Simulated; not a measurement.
# Sn on Ir(111), fcc start, 2x2 cell: work function, bands and core levels, part 2 of 4

Wanted: core-level shifts and unfolded surface bands for Sn on Ir(111), fcc start, 2x2 cell.

DFT, PBE, plane-wave PAW, scalar-relativistic; PAW set soft_1 (the session's first sound run).

So far, work function, upper face (eV): step 2 (the clean face) 5.48.

**3. Relaxation**

System of this step: SnIr16. The cell holds 17 atoms: 1 Sn and 16 Ir. Cell: a = 5.473 Å, b = 5.473 Å, c = 23.453 Å, α = 90.0°, β = 90.0°, γ = 60.0°. It derives from Ir. How the cell was made: adsorbate; added: Sn; site: fcc; coverage 0.25 monolayer; cell: 2x2; on one face. Regions: ad, 1 atom (1 Sn); L1, 4 atoms (4 Ir); L2, 4 atoms (4 Ir); L3, 4 atoms (4 Ir); rest, 4 atoms (4 Ir). Vacuum lies along c.

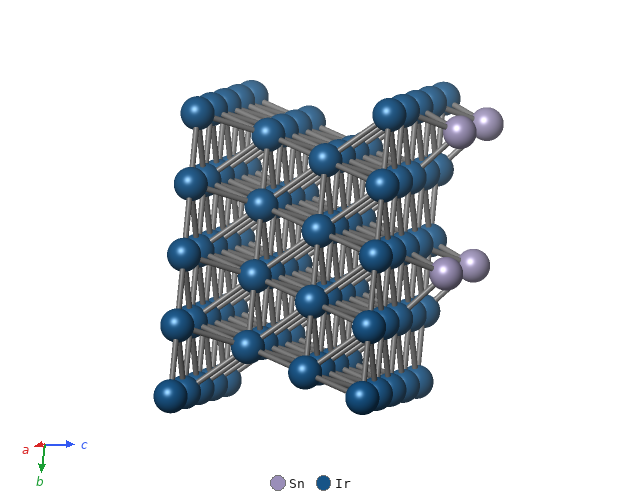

The cell of this step (tin purple, iridium blue). 2×2×1 cells are drawn. Some periodic images of atoms are drawn too.

The cut or typed positions aren't at rest, and spectra shift with geometry, so the relaxation comes first. 8 atoms are held to stand for the bulk. A dipole correction cancels the field between unlike faces.

Contents of input.yaml:

```yaml
crystal:
  lattice:
    - [5.4730064864, 0.0, 0.0]
    - [2.7365032432, 4.7397626523, 0.0]
    - [0.0, 0.0, 23.4530366253]
  atoms:
    - { symbol: Sn, position: [0.16719385, 0.166666667, 0.680211986] }
    - { symbol: Ir, position: [0.0, 0.0, 0.605594783] }
    - { symbol: Ir, position: [0.5, 0.0, 0.605594783] }
    - { symbol: Ir, position: [0.0, 0.5, 0.605594783] }
    - { symbol: Ir, position: [0.5, 0.5, 0.605594783] }
    - { symbol: Ir, position: [0.833333333, 0.333333333, 0.51032586] }
    - { symbol: Ir, position: [0.333333333, 0.333333333, 0.51032586] }
    - { symbol: Ir, position: [0.833333333, 0.833333333, 0.51032586] }
    - { symbol: Ir, position: [0.333333333, 0.833333333, 0.51032586] }
    - { symbol: Ir, position: [0.166666667, 0.166666667, 0.415056937] }
    - { symbol: Ir, position: [0.666666667, 0.166666667, 0.415056937] }
    - { symbol: Ir, position: [0.166666667, 0.666666667, 0.415056937] }
    - { symbol: Ir, position: [0.666666667, 0.666666667, 0.415056937] }
    - { symbol: Ir, position: [0.0, 0.0, 0.319788014] }
    - { symbol: Ir, position: [0.5, 0.0, 0.319788014] }
    - { symbol: Ir, position: [0.0, 0.5, 0.319788014] }
    - { symbol: Ir, position: [0.5, 0.5, 0.319788014] }
kpoints:
  mp_grid: { grid: [6, 6, 1] }
scf:
  occupations: { method: fermi_dirac, width: 0.05 }
  n_extra_bands: 14
hamiltonian:
  xc: pbe
  pseudopotentials: { kind: paw, paw: { folder: soft_1 } }
output:
  forces: true
  write_potential: true
  volumetric_format: []
efield:
  axis: 3
  dipole_correction: true
relax:
  f_tol: 0.03
  max_steps: 45
  constraints: [{ sites: [9, 10, 11, 12, 13, 14, 15, 16] }]
```

Launch:

```
> dft run input.yaml --threads 8 --pin off --max-ram 40960MiB --backend cuda --events-out ev --progress --plain --runs-dir out
```

Numbers of over 12 decimals in the logs are rounded to 6 here.

Log:

```text
[...]
concurrent solve slots: 7 of 8 are kept, ahead of what memory takes: no pass of the eigensolver takes more rounds on 7
[...]
Crystal: 17 atoms, lattice volume = 608.389 Å³
Basis set: ecut = 420 eV, 11785 PW (Γ), exchange–correlation on 80×80×320 points (8 copies of the dense FFT grid, shifted against one another)
Bands: 157, of which v1, the nominal top of the filled ones, is band 143 counted from 1 (142 counted from 0)
Symmetry: 1 space group operations
[...]
k-points: 20 of 36 (time reversal used)
[...]
SCF iter   1: F=—  HF=-197008.355451 eV  |F-HF|=—  |Δ(HF+E_count)|=         —  Δρ=3.45e-2  dr2=2.07e1  ethr=3.10e-3  p=0.000 e·Å  D=3.00e-7 V/Å  ΔV_dip=-0.00 eV  dr2_dipole=1.40e0  V_vac-E_F(+/−)=6.63/6.63 eV  ⟨swp⟩=7.8  Hψ=13468  notcnv=0
[...]
SCF iter   2: F=—  HF=-197007.588245 eV  |F-HF|=—  |Δ(HF+E_count)|=   7.67e-1  Δρ=2.71e-2  dr2=7.52e0  ethr=3.10e-3  p=0.160 e·Å  D=4.75e-2 V/Å  ΔV_dip=-1.11 eV  dr2_dipole=2.19e-3  V_vac-E_F(+/−)=4.24/5.36 eV  ⟨swp⟩=3.0  Hψ=6716  notcnv=0
[...]
SCF iter   9: F=-197005.732416 eV  HF=-197005.732420 eV  |F-HF|=3.36e-6  |Δ(HF+E_count)|=   1.42e-5  Δρ=2.43e-5  dr2=6.19e-6  ethr=7.87e-9  p=0.128 e·Å  D=3.81e-2 V/Å  ΔV_dip=-0.89 eV  dr2_dipole=5.94e-7  V_vac-E_F(+/−)=4.61/5.50 eV  ⟨swp⟩=13.7  Hψ=34693  notcnv=0
SCF 1 converged in 9 iterations: F = -197005.732416 eV  dr2 = 6.19e-6
[...]
relax step   1: F+E_penalty+E_count = -197005.73241634 eV  Δ(F+E_penalty+E_count) = +0.000e0 eV  max|allowed force component| = 9.915e0 eV/Å  Δτ_max = 0.0000 Å  (9 SCF iters, dr2 threshold 2.25e-5 eV, accepted)
[...]
SCF 2 converged in 6 iterations: F = -197007.413791 eV  dr2 = 6.53e-5
[...]
relax step   2: F+E_penalty+E_count = -197007.41379116 eV  Δ(F+E_penalty+E_count) = -1.681e0 eV  max|allowed force component| = 2.787e0 eV/Å  Δτ_max = 0.1949 Å  (6 SCF iters, dr2 threshold 1.00e-4 eV, accepted)
[...]
SCF 3 converged in 6 iterations: F = -197007.698497 eV  dr2 = 1.53e-5
[...]
relax step   3: F+E_penalty+E_count = -197007.69849733 eV  Δ(F+E_penalty+E_count) = -2.847e-1 eV  max|allowed force component| = 4.151e-1 eV/Å  Δτ_max = 0.1981 Å  (6 SCF iters, dr2 threshold 1.00e-4 eV, accepted)
[...]
relax step   4: F+E_penalty+E_count = -197007.70684034 eV  Δ(F+E_penalty+E_count) = -8.343e-3 eV  max|allowed force component| = 5.056e-2 eV/Å  Δτ_max = 0.0201 Å  (5 SCF iters, dr2 threshold 1.08e-5 eV, accepted)
[...]
SCF 5 converged in 6 iterations: F = -197007.707211 eV  dr2 = 3.92e-8
relax step   5: F+E_penalty+E_count = -197007.70721050 eV  Δ(F+E_penalty+E_count) = -3.702e-4 eV  max|allowed force component| = 9.712e-3 eV/Å  Δτ_max = 0.0054 Å  (6 SCF iters, accepted)
[...]
SCF converged after 6 iterations
[...]
--- Relaxed structure (5 steps of the walk, 5 accepted, 0 SCFs on fresh bases) ---
  F+E_penalty+E_count = -197007.70721050 eV   max|allowed force component| = 9.712e-3 eV/Å
  atoms:
    - { symbol: Sn, position: [0.166746, 0.166667, 0.697880] }
    - { symbol: Ir, position: [-0.00286066, -0.0028578, 0.603858] }
    - { symbol: Ir, position: [0.505731, -0.00286718, 0.603860] }
    - { symbol: Ir, position: [-0.00286537, 0.505725, 0.603859] }
    - { symbol: Ir, position: [0.500007, 0.500000, 0.603667] }
    - { symbol: Ir, position: [0.834117, 0.332942, 0.509855] }
    - { symbol: Ir, position: [0.332946, 0.332944, 0.509855] }
    - { symbol: Ir, position: [0.833338, 0.833333, 0.507263] }
    - { symbol: Ir, position: [0.332945, 0.834113, 0.509855] }
    - { symbol: Ir, position: [0.166666667, 0.166666667, 0.415056937] }
    - { symbol: Ir, position: [0.666667, 0.166666667, 0.415056937] }
    - { symbol: Ir, position: [0.166666667, 0.666667, 0.415056937] }
    - { symbol: Ir, position: [0.666667, 0.666667, 0.415056937] }
    - { symbol: Ir, position: [0.0, 0.0, 0.319788014] }
    - { symbol: Ir, position: [0.500000, 0.0, 0.319788014] }
    - { symbol: Ir, position: [-2.7755575615628914e-17, 0.5, 0.319788014] }
    - { symbol: Ir, position: [0.5, 0.5, 0.319788014] }
```

Elapsed: 6.1 s, on 1 × NVIDIA GB200 with 8 threads of Arm Neoverse V2, shared host; peak memory 1.5 GiB.

The steps of the relaxation:

```csv
step,energy less that of the first step (eV),largest force component (eV/Å)
1,0.0000,9.9155
2,-1.6814,2.7870
3,-1.9661,0.4151
4,-1.9744,0.0506
5,-1.9748,0.0097
```

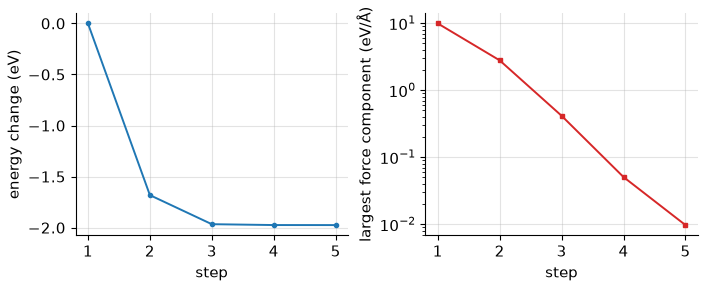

Energy and largest force along the relaxation.

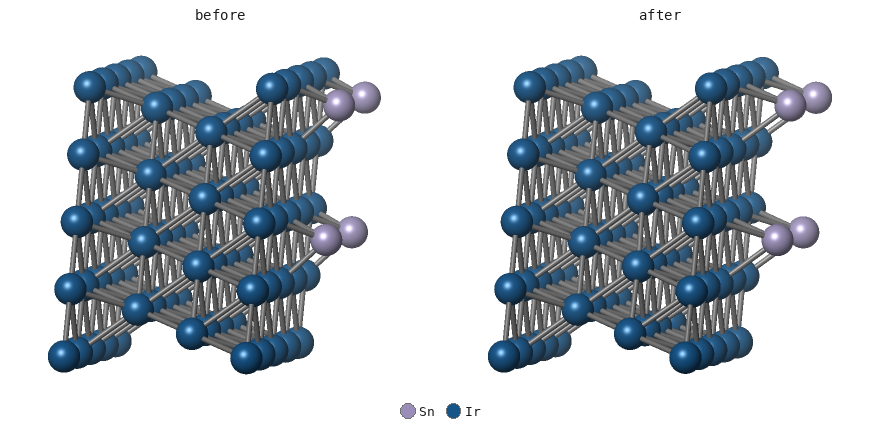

The structure before and after the relaxation, drawn at the same scale.

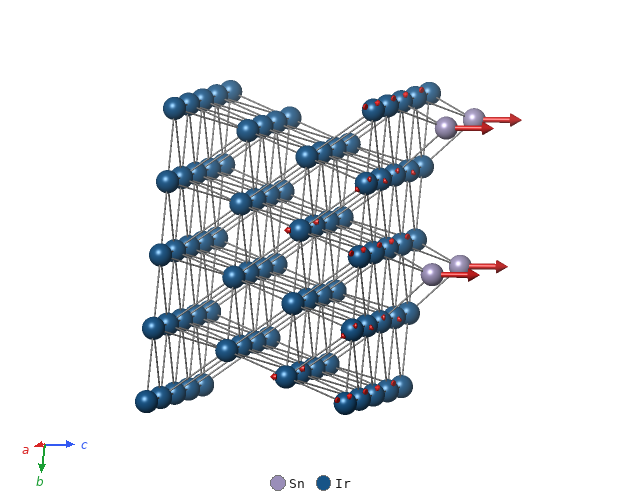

Displacements in the relaxation, exaggerated; the longest in the cell stands for 0.41 Å. 2×2×1 cells are drawn. Some periodic images of atoms are drawn too.

The atoms that moved most (Å):

```csv
atom,dx,dy,dz,length
Sn1,-0.002,0.000,0.414,0.414
Ir8,0.000,0.000,-0.072,0.072
Ir2,-0.023,-0.014,-0.041,0.049
Ir4,0.000,0.027,-0.041,0.049
Ir3,0.024,-0.014,-0.041,0.049
Ir5,0.000,0.000,-0.045,0.045
Ir6,0.003,-0.002,-0.011,0.012
Ir9,0.000,0.004,-0.011,0.012
```

This step gave:

| Item | Value |
| --- | --- |
| free energy | -197007.7072 eV |
| energy at zero smearing | -197007.6264 eV |
| smearing term TS | 0.1615 eV |
| Fermi energy | 7.114 eV |
| symmetry operations | 1 |
| work function, upper face | 4.422 eV |
| work function, lower face | 5.504 eV |

The relaxation ends 116 meV an atom lower, with a largest force component of 0.0097 eV/Å on the free atoms. For the work function, upper face, step 2 gave 5.48 eV; this run, with 17 atoms, gives 4.42 eV (-19 %).

(Part 2 of 4 ends here.)

[Logs are printed without paths, hosts, clocks, repeated set-up lines and the standing remarks that a program may print on its own settings, such as how far it seeks lower states.]

[Hosts, paths, dates, database ids (printed as entryN), source tags and the programs' standing remarks are cut or masked in the printed files.]

[Maps of the electrostatic potential energy from the program leave out the sawtooth potential of an applied field or a dipole correction, so their vacuum need not be flat; work functions include it.]
